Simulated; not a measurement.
# Stretching a chain: linear Ti chain

Runs of a linear Ti chain, by LDA; each point is a run of its own.

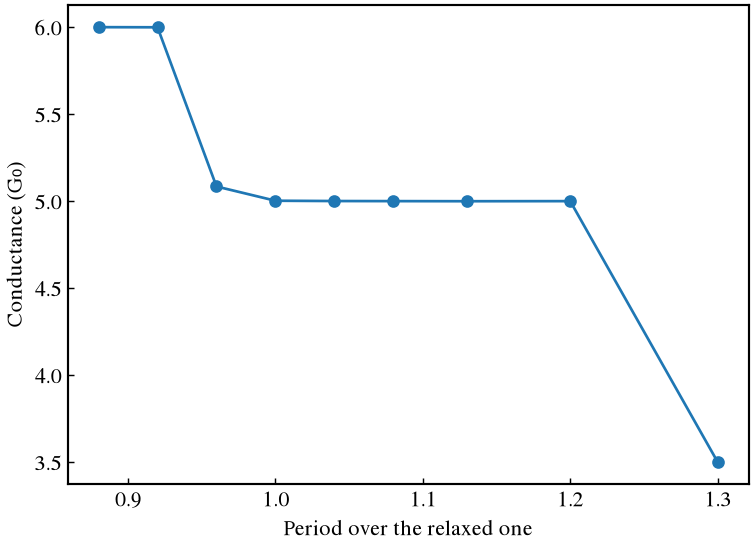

At the relaxed period the conductance is 5.00 G₀; squeezed to 0.88 of it the chain has 6.00 and drawn out to 1.30 it has 3.50. The sizes of the chain's magnetic moments add up to 0.0 μB a cell at 0.88 and 2.9 at 1.3. They change most between 1.2 and 1.3, from 1.5 to 2.9 μB, where the conductance goes from 5.00 to 3.50 G₀; runs started from other moments may change elsewhere. The atoms stay evenly spaced along the axis here, where a real chain might bend, pair up or break. The values count the open channels of a perfect chain, without contacts. Thermal smearing or an odd number of channels over both spins keeps some of them from being whole numbers.

| Period over the relaxed one | Conductance (G₀) |
| --- | --- |
| 0.88 | 6.00 |
| 0.92 | 6.00 |
| 0.96 | 5.08 |
| 1 | 5.00 |
| 1.04 | 5.00 |
| 1.08 | 5.00 |
| 1.13 | 5.00 |
| 1.2 | 5.00 |
| 1.3 | 3.50 |

Values given without a source come from calculations.

Wall times in the study that this comes from, which may hold more runs than are used here (SCF and transmission, LDA, spin-polarised, Ti, 1 atom, cutoff 420 eV), all on 4 threads of AMD EPYC 7R43 (Zen 3), shared host:

| k-mesh | wall time |
| --- | --- |
| 1×1×43 | 60 s |
| 1×1×41 | 58 s |
| 1×1×40 | 56 s |
| 1×1×38 | 50 s |
| 1×1×37 | 46 s |
| 1×1×35 | 51 s |
| 1×1×34 | 46 s |
| 1×1×32 | 70 s |
| 1×1×29 | 50 s |
